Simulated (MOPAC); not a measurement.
# PM6-D3H4X (COSMO dichloromethane) run of C2H5BO (SMILES B/C=C/O)

What is the vertical singlet–triplet gap of C2H5BO at PM6-D3H4X (COSMO dichloromethane)? 

Program for the calculation: MOPAC 23.2.5.

8 further runs of the same task are left out: 2 that didn't finish, 6 set aside as unsound or not needed.

### Step 1. The system as given

C2H5BO has 9 atoms, charge 0, and is taken as a singlet. SMILES: `B/C=C/O`. Geometry: relaxed at PBE0-D4/def2-TZVP. This is a higher conformer, about 8 kJ/mol above the lowest found by a separate search.

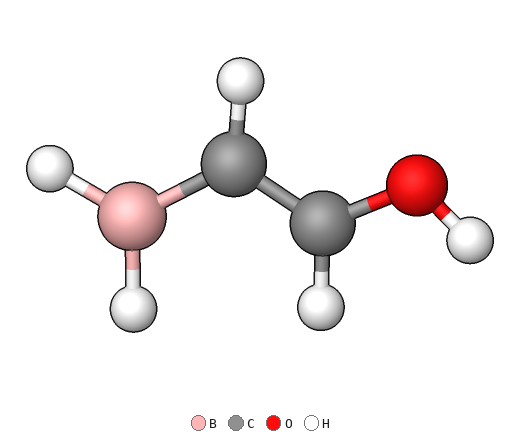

The structure, seen from a chosen angle (boron pink, carbon grey, oxygen red, hydrogen white).

### Step 2. Energy and forces at PM6-D3H4X (COSMO dichloromethane)

mol.xyz reads:

```xyz
9

B     -0.282800     0.909000    -1.314600
C      0.540200     0.034200    -0.399500
C     -0.034800    -0.431600     0.724200
O      0.600200    -1.212400     1.603600
H      0.160100     1.360100    -2.331100
H     -1.418300     1.160500    -1.013000
H      1.573400    -0.248500    -0.585700
H     -1.067600    -0.181900     0.964200
H      0.018100    -1.435700     2.334900
```

run.py reads:

```python
from ase.calculators.mopac import MOPAC
from ase.io import read

molecule = read("mol.xyz")
pm = MOPAC(label="job", method="PM6-D3H4X", task="1SCF GRADIENTS EPS=8.93 PL AUX(PRECISION=6) THREADS=1", charge=0)
molecule.calc = pm
e = molecule.get_potential_energy()
print(f"heat of formation: {e:.6f} eV")
print("dipole (e A):", molecule.get_dipole_moment().round(4))
print("heat of formation (kcal/mol): %.4f" % (pm.get_final_heat_of_formation() / 0.0433641153))
```

Run with:

```bash
$ export ASE_MOPAC_COMMAND="mopac PREFIX.mop > /dev/null 2>&1"
$ python run.py
```

What it wrote:

```text
heat of formation: -0.672896 eV
dipole (e A): [-0.4133 -0.203   0.5915]
heat of formation (kcal/mol): -15.5173
```

The calculator wrote job.mop:

```
PM6-D3H4X 1SCF GRADIENTS EPS=8.93 PL AUX(PRECISION=6) THREADS=1 DISP RELSCF=0.0001 
Title: ASE calculation

 B  -0.2828 1 0.909 1 -1.3146 1
 C  0.5402 1 0.0342 1 -0.3995 1
 C  -0.0348 1 -0.4316 1 0.7242 1
 O  0.6002 1 -1.2124 1 1.6036 1
 H  0.1601 1 1.3601 1 -2.3311 1
 H  -1.4183 1 1.1605 1 -1.013 1
 H  1.5734 1 -0.2485 1 -0.5857 1
 H  -1.0676 1 -0.1819 1 0.9642 1
 H  0.0181 1 -1.4357 1 2.3349 1
```

It took 0.76 s on 1 thread of Intel Xeon Platinum 8259CL at 2.50GHz (Skylake/Cascade Lake), shared host.

### Step 3. The triplet, same level

job.py reads:

```python
from ase.calculators.mopac import MOPAC
from ase import Atoms

mol = Atoms(
    ['B', 'C', 'C', 'O', 'H', 'H', 'H', 'H', 'H'],
    positions=[
        [-0.282800, 0.909000, -1.314600],
        [0.540200, 0.034200, -0.399500],
        [-0.034800, -0.431600, 0.724200],
        [0.600200, -1.212400, 1.603600],
        [0.160100, 1.360100, -2.331100],
        [-1.418300, 1.160500, -1.013000],
        [1.573400, -0.248500, -0.585700],
        [-1.067600, -0.181900, 0.964200],
        [0.018100, -1.435700, 2.334900],
    ],
)
calc = MOPAC(label="job", method="PM6-D3H4X", task="1SCF GRADIENTS PL EPS=8.93 AUX(PRECISION=6) THREADS=1 UHF TRIPLET", charge=0)
mol.calc = calc
epot = mol.get_potential_energy()
print("E =", round(epot, 6), "eV")
print("dipole (e A):", mol.get_dipole_moment().round(4))
```

Run with:

```bash
$ export ASE_MOPAC_COMMAND="mopac PREFIX.mop > /dev/null 2>&1"
$ python job.py
```

What it wrote:

```text
E = 1.437913 eV
dipole (e A): [-0.1749 -0.1722  0.3916]
```

The calculator wrote job.mop:

```
PM6-D3H4X 1SCF GRADIENTS PL EPS=8.93 AUX(PRECISION=6) THREADS=1 UHF TRIPLET DISP RELSCF=0.0001 
Title: ASE calculation

 B  -0.2828 1 0.909 1 -1.3146 1
 C  0.5402 1 0.0342 1 -0.3995 1
 C  -0.0348 1 -0.4316 1 0.7242 1
 O  0.6002 1 -1.2124 1 1.6036 1
 H  0.1601 1 1.3601 1 -2.3311 1
 H  -1.4183 1 1.1605 1 -1.013 1
 H  1.5734 1 -0.2485 1 -0.5857 1
 H  -1.0676 1 -0.1819 1 0.9642 1
 H  0.0181 1 -1.4357 1 2.3349 1
```

It took 0.24 s on 1 thread of Intel Xeon Platinum 8259CL at 2.50GHz (Skylake/Cascade Lake), shared host.

### Step 4. Summary of results

Level: PM6-D3H4X (COSMO dichloromethane).

| quantity | value |
| --- | --- |
| singlet: total energy | -24.20257 Eh |
| singlet: dipole moment | 3.60 D |
| singlet: HOMO energy | -9.99 eV |
| singlet: LUMO energy | -0.49 eV |
| singlet: HOMO–LUMO gap | 9.50 eV |
| singlet: dispersion energy | -1.78 kJ/mol |
| singlet: heat of formation at this unrelaxed shape | -15.5 kcal/mol |
| singlet: largest force on an atom | 1.913 eV/Å |
| triplet: total energy | -24.12500 Eh |
| triplet: dipole moment | 2.22 D |
| triplet: HOMO energy (over α and β) | -7.92 eV |
| triplet: dispersion energy | -1.78 kJ/mol |
| triplet: heat of formation at this unrelaxed shape | 33.2 kcal/mol |
| triplet: ⟨S²⟩ | 2.003 |
| triplet: largest force on an atom | 6.365 eV/Å |
| vertical energy of the triplet above the singlet | 2.111 eV |

At this shape the triplet lies 2.11 eV (49 kcal/mol) above the singlet. The largest force (singlet) is 1.91 eV/Å: the shape isn't a stationary point for this species at this level.
